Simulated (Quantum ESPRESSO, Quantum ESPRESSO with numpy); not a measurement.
# Carriers in Li3SI (invented, antiperovskite type), part 6 of 6

Aim: where do the bands of Li3SI (invented, antiperovskite type) have their extrema, how heavy are electrons and holes, and what Seebeck coefficient follows?

Quantum ESPRESSO 7.5; DFT LDA, scalar-relativistic, plane waves, PseudoDojo norm-conserving pseudopotentials.

So far. Step 6 (Bands along a path): On this path the gap is direct, 3.23 eV, with the valence top at M and the conduction bottom at M. Step 7 (Effective masses): The refined gap is 3.228 eV, within a few meV of the value on the ground-state mesh. Spin–orbit coupling is left out, and with these heavy atoms it can move the edges and change the masses.

### Step 8. Boltzmann transport at constant relaxation time

Boltzmann transport with one relaxation time: doping only moves the chemical potential, and τ drops out of the Seebeck and Hall coefficients.

This step: DFT LDA, scalar-relativistic, plane waves, PseudoDojo norm-conserving pseudopotentials (Quantum ESPRESSO with numpy post-processing).

This step gave:

```yaml
hole_density_of_states_mass_at_300_k: 3.07 m_e, all valleys
electron_density_of_states_mass_at_300_k: 0.716 m_e, all valleys; rough where light
gap_used: 3.228 eV
```

Rigid bands, constant relaxation time; rows that the mesh does not resolve are left out; x, y and z agree. Transport, by row, the first 40 of 48 rows:

```
T (K)  doping (cm^-3, + holes)  mu - E_VBM (eV)  S x (uV/K)  sigma/tau x (1/(Ω m s))  kappa_e/tau x (W/(m K s))  S² sigma/tau x (W/(m K² s))  R_H, B along z (cm³/C)  Lorenz number (1e-8 V²/K²)  conductivity mass (m_e)  minority/majority carriers  mean S with tau ~ 1/DOS (uV/K)
  300                 -1.00e21            3.663       -25.1                  6.56e19                    4.80e14                      4.12e10                -0.00557                        2.44                    0.429                    3.90e-63                            -8.8
  300                 -3.00e20            3.438       -49.9                  2.30e19                    1.60e14                      5.73e10                 -0.0188                        2.32                    0.368                    7.90e-59                           -28.6
  300                 -1.00e20            3.328       -95.5                  8.20e18                    5.31e13                      7.47e10                 -0.0567                        2.16                    0.344                    1.70e-56                           -61.4
  300                 -3.00e19            3.262        -172                  2.54e18                    1.51e13                      7.51e10                  -0.189                        1.98                    0.333                    7.10e-55                          -129.2
  300                 -1.00e19            3.223      -256.9                  8.55e17                    4.87e12                      5.64e10                  -0.569                         1.9                     0.33                    9.90e-54                            -210
  300                 -3.00e18            3.187        -357                  2.58e17                    1.44e12                      3.28e10                    -1.9                        1.87                    0.328                    1.30e-52                          -308.1
  300                 -1.00e18            3.158      -450.6                  8.60e16                    4.79e11                      1.74e10                   -5.69                        1.86                    0.328                    1.20e-51                          -401.1
  300                 -1.00e17            3.098      -648.5                  8.60e15                    4.78e10                       3.62e9                   -56.9                        1.85                    0.328                    1.20e-49                          -598.7
  300                  1.00e17           0.1863       850.8                  3.52e15                    1.94e10                       2.55e9                      57                        1.84                      0.8                    1.20e-49                           784.8
  300                  1.00e18           0.1267       652.4                  3.52e16                    1.94e11                      1.50e10                     5.7                        1.84                    0.801                    1.20e-51                           586.5
  300                  3.00e18           0.0982       557.9                  1.06e17                    5.83e11                      3.29e10                     1.9                        1.84                    0.801                    1.40e-52                           492.2
  300                  1.00e19           0.0667       454.6                  3.52e17                    1.94e12                      7.27e10                    0.57                        1.84                    0.802                    1.20e-53                           389.6
  300                  3.00e19           0.0372       361.3                  1.05e18                    5.82e12                      1.37e11                   0.189                        1.84                    0.804                    1.30e-54                           298.1
  300                  1.00e20           0.0025       261.6                  3.48e18                    1.94e13                      2.38e11                  0.0564                        1.86                     0.81                    1.00e-55                           203.9
  300                  3.00e20          -0.0358       176.2                  1.02e19                    5.91e13                      3.17e11                  0.0185                        1.93                    0.828                    7.60e-57                           127.2
  300                  1.00e21          -0.0975        98.8                  3.15e19                    2.06e14                      3.08e11                 0.00527                        2.18                    0.894                    2.10e-58                            52.4
  600                 -1.00e21            3.656       -49.1                  6.52e19                    9.20e14                      1.57e11                -0.00555                        2.35                    0.432                    9.40e-32                           -18.6
  600                 -3.00e20            3.426       -95.4                  2.25e19                    2.91e14                      2.05e11                 -0.0188                        2.15                    0.376                    2.70e-29                           -57.9
  600                 -1.00e20            3.306      -163.1                  7.93e18                    9.43e13                      2.11e11                 -0.0567                        1.98                    0.355                    8.20e-28                          -117.3
  600                 -3.00e19            3.218      -255.1                  2.43e18                    2.75e13                      1.58e11                  -0.189                        1.88                    0.347                    1.50e-26                          -204.6
  600                 -1.00e19            3.154        -346                  8.17e17                    9.08e12                      9.78e10                  -0.568                        1.85                    0.345                    1.60e-25                          -293.9
  600                 -3.00e18            3.089      -448.4                  2.46e17                    2.71e12                      4.94e10                   -1.89                        1.84                    0.344                    1.80e-24                          -395.6
  600                 -1.00e18            3.031      -542.7                  8.20e16                    9.03e11                      2.41e10                   -5.69                        1.84                    0.344                    1.70e-23                          -489.7
  600                 -1.00e17            2.912        -741                  8.20e15                    9.02e10                       4.50e9                   -56.9                        1.83                    0.344                    1.70e-21                          -687.9
  600                  1.00e17           0.4384       953.6                  3.03e15                    3.40e10                       2.75e9                    52.1                        1.87                    0.931                    1.70e-21                           881.6
  600                  1.00e18           0.3193       755.2                  3.03e16                    3.40e11                      1.73e10                    5.21                        1.87                    0.931                    1.70e-23                           683.2
  600                  3.00e18           0.2625       660.6                  9.08e16                    1.02e12                      3.96e10                    1.74                        1.87                    0.932                    1.90e-24                           588.6
  600                  1.00e19              0.2         557                  3.02e17                    3.40e12                      9.38e10                   0.521                        1.87                    0.932                    1.70e-25                             485
  600                  3.00e19           0.1426       462.8                  9.05e17                    1.02e13                      1.94e11                   0.173                        1.88                    0.934                    1.80e-26                             391
  600                  1.00e20           0.0783       360.6                  3.00e18                    3.40e13                      3.90e11                  0.0516                        1.89                     0.94                    1.60e-27                           289.1
  600                  3.00e20           0.0158       270.3                  8.83e18                    1.02e14                      6.45e11                  0.0169                        1.92                    0.958                    1.60e-28                           199.3
  600                  1.00e21          -0.0646       180.8                  2.77e19                    3.32e14                      9.05e11                 0.00472                           2                     1.02                    1.00e-29                           108.8
  900                 -1.00e21            3.644       -73.5                  6.41e19                    1.31e15                      3.46e11                -0.00556                        2.27                     0.44                    4.20e-21                           -30.6
  900                 -3.00e20            3.405      -133.9                  2.18e19                    4.03e14                      3.91e11                 -0.0189                        2.05                    0.388                    3.00e-19                           -86.1
  900                 -1.00e20            3.268      -211.1                  7.62e18                    1.32e14                      3.40e11                 -0.0568                        1.92                     0.37                    5.40e-18                          -158.8
  900                 -3.00e19            3.155      -307.9                  2.33e18                    3.90e13                      2.21e11                  -0.189                        1.86                    0.363                    7.70e-17                          -253.1
  900                 -1.00e19            3.064      -400.5                  7.80e17                    1.29e13                      1.25e11                  -0.569                        1.84                    0.361                    7.50e-16                          -344.8
  900                 -3.00e18            2.968      -503.5                  2.34e17                    3.88e12                      5.95e10                    -1.9                        1.84                     0.36                    8.50e-15                          -447.5
  900                 -1.00e18            2.882      -597.9                  7.82e16                    1.29e12                      2.80e10                   -5.69                        1.83                     0.36                    7.70e-14                          -541.9
  900                 -1.00e17            2.704      -796.2                  7.82e15                    1.29e11                       4.96e9                   -56.9                        1.83                     0.36                    7.80e-12                          -740.2
```

Mean of the diagonal. Table of Seebeck coefficient by p-type doping:

```
p-type doping (cm^-3)  300 K (μV/K)  600 K (μV/K)  900 K (μV/K)
               1.0e17           851           954          1017
               1.0e18           652           755           819
               3.0e18           558           661           724
               1.0e19           455           557           620
               3.0e19           361           463           526
               1.0e20           262           361           423
               3.0e20           176           270           331
               1.0e21          98.8           181           234
```

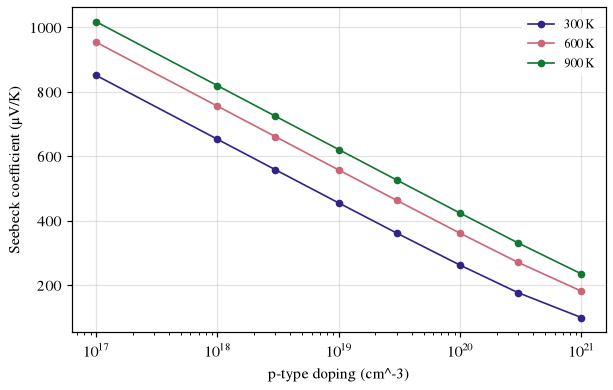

Seebeck coefficient against p-type doping.

The density of states has structure finer than the step of the table below, so its rows give means over 0.5 eV, whole bins alone (the curve runs from -1.5 to 4.7 eV). Peaks (eV: height): -1.38: 7.18, -1.06: 4.78, -0.30: 7.74.

Table of density of states by energy, zero at the valence-band maximum; means over each step:

```
energy (eV)  density of states (states/eV/cell)
       -1.0                                3.73
       -0.5                                5.16
        0.0                                1.09
        0.5                                   0
        1.0                                   0
        1.5                                   0
        2.0                                   0
        2.5                                   0
        3.0                             0.00257
        3.5                               0.267
        4.0                               0.798
```

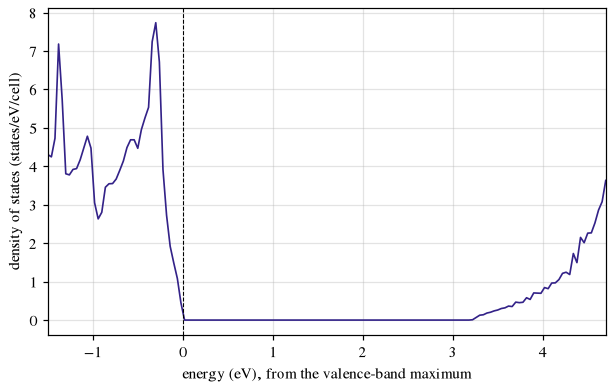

Density of states against energy.

Settings: bands on 12×12×12 points, 599 star functions (5 a point), sums on 77×77×77; no shift of the gap.

The thermal density-of-states mass of electrons, 0.72 mₑ, agrees with 0.70 mₑ from the curvature and the valley count.

### Step 9. Results

* gap: 3.228 eV, direct
* valence-band maximum: M
* conduction-band minimum: M
* electron masses (mₑ): 0.195, 0.442, 0.442
* electron valleys: 3
* hole valleys: 3
* hole masses along [100], from the top branch down (mₑ): 0.57, 0.57
* hole masses along [111], from the top branch down (mₑ): 1.28, 0.425
* Seebeck coefficient at 300 K, n-type 1e19 cm⁻³ (x, y, z): -257, -257, -257 µV/K
* Seebeck coefficient at 300 K, p-type 1e19 cm⁻³ (x, y, z): 455, 455, 455 µV/K

Li3SI (invented, antiperovskite type) has a direct gap of 3.23 eV at this level, from M to M, with conductivity masses of 0.31 mₑ (from the curvature) for electrons and 0.80 mₑ (thermal average) for holes. The conduction valley is anisotropic: its heaviest mass is 2.3 times its lightest. The valence top is 2-fold degenerate, so holes have several branches whose masses depend on direction. At 1e20 cm⁻³ and 300 K the power factor over τ is larger for holes, by a factor of 3.2; equal relaxation times are assumed, which favours heavy bands. Between 1e17 and 1e18 cm⁻³ the Seebeck coefficient of holes falls by 198 µV/K, the (k/e) ln 10 = 198 µV/K a decade of a non-degenerate gas. Holes in wide-gap halides tend to trap themselves and hop, and such crystals are hard to dope, so the p-type rows are formal. Semilocal functionals usually give gaps that are too small, and light masses that are too light along with them. Spin–orbit coupling is left out, which can shift and split bands of the heavier elements. The structure was built on a prototype and is not known to exist; its stability against other structures was not tested. A zone-centre mode is imaginary: this structure is unstable and would distort.

Measured cost of this study's runs, whether or not they are used above (Quantum ESPRESSO's pw.x, LDA, Li3SI, 5 atoms, cutoff 74 Ry), all on 4 MPI ranks of Arm Neoverse V2, shared host:

| run | k-mesh | dense mesh | runs | wall time |
| --- | --- | --- | --- | --- |
| SCF | 4×4×4 | – | 2 | 4.9 to 6.6 s each |
| cell relaxation | 4×4×4 | – | 1 | 58 s |
| states at fixed density | 12×12×12 | 12×12×12 | 1 | 27 s |
| bands at fixed density | – | – | 2 | 17 to 54 s each |

Each time is that of one step. Some steps read the files of earlier runs, which need not all be listed here.

[Launcher and loader lines and one remark on files are left out of these logs.]

[Logs are printed without paths, hosts, clocks, repeated set-up lines and the standing remarks that a program may print on its own settings, such as how far it seeks lower states.]

[Hosts, paths, dates, database ids (printed as entryN), source tags and the programs' standing remarks are cut or masked in the printed files.]
